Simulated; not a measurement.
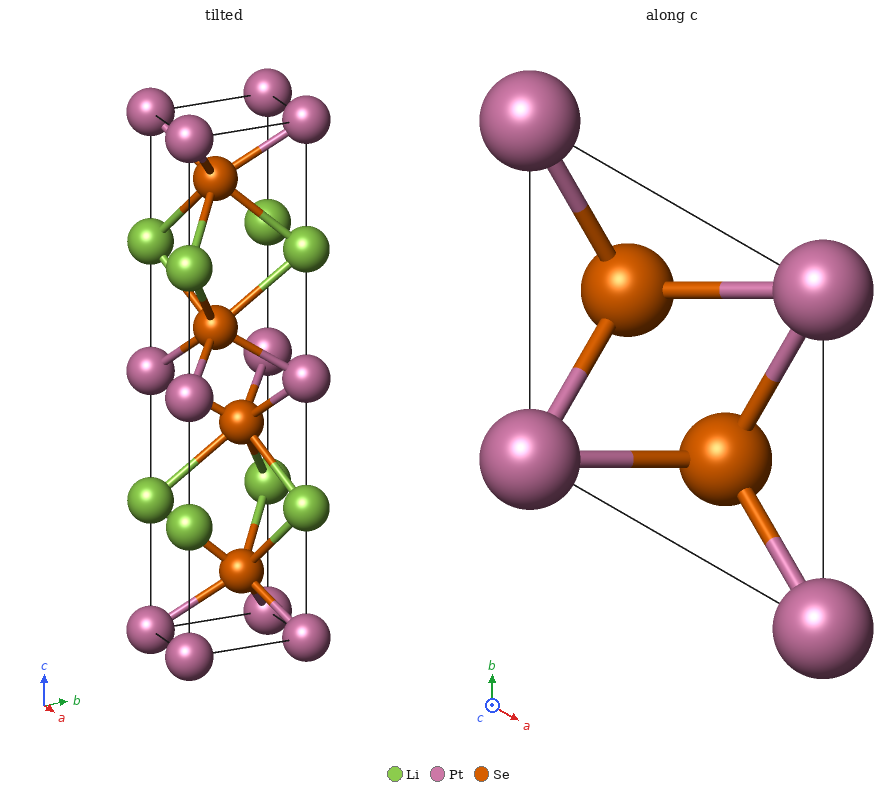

Drawn in the ball-and-stick manner and seen slightly off an axis and along the c axis. The box is the conventional unit cell; atoms on or close to its faces, edges and corners are drawn wherever they repeat.

LiPtSe₂, space group P6_3/mmc (No. 194), a = 3.845 Å, b = 3.845 Å, c = 12.456 Å, α = 90.00°, β = 90.00°, γ = 120.00°. It derives from a structure type filled with these elements by a generator (whether the compound takes this form wasn't checked). Earlier steps of the study, as a rule a relaxation of our own, may have changed the cell and positions, so they can lie some per cent off the listed ones. It went into a calculation with the program.

This one geometry was computed with an electronic-structure code (DFT, plane waves, PAW) at three levels of theory: PBE, r2SCAN and PBEsol.

Which level gives the highest pressure at this volume, and what does that say about its equilibrium volume?

Answer. Highest: PBE (0.0 GPa), which points to the largest equilibrium volume. Lowest, with the smallest volume: PBEsol (-3.7 GPa). Levels within 0.5 GPa of each other can't be told apart.

How does the band gap change with the level of theory?

Answer. All levels give a metal.

Collect the results in a table.

Answer.
| level | cutoff (eV) | k-mesh of the run's cell | gap (eV) | pressure (GPa) |
| --- | --- | --- | --- | --- |
| PBE | 420 | 12×12×4 | metal | 0.0 |
| r2SCAN | 500 | 12×12×4 | metal | -1.6 |
| PBEsol | 420 | 12×12×4 | metal | -3.7 |

Gaps are taken on the k-mesh, the band path or extra points of each run.

Wall time of the runs with 8 atoms in the input: PBE single point, 5.3 min; PBEsol single point, 5.4 min; r2SCAN single point, 8.3 min. They ran on one thread of Arm Neoverse N1. Launch command: `dft run input.yaml --threads 1 --pin off --max-ram 2560MiB --backend cpu --events-out ev --progress --plain --runs-dir out`. Each time covers all that its run computed. The hosts were shared, and the program was a development build.
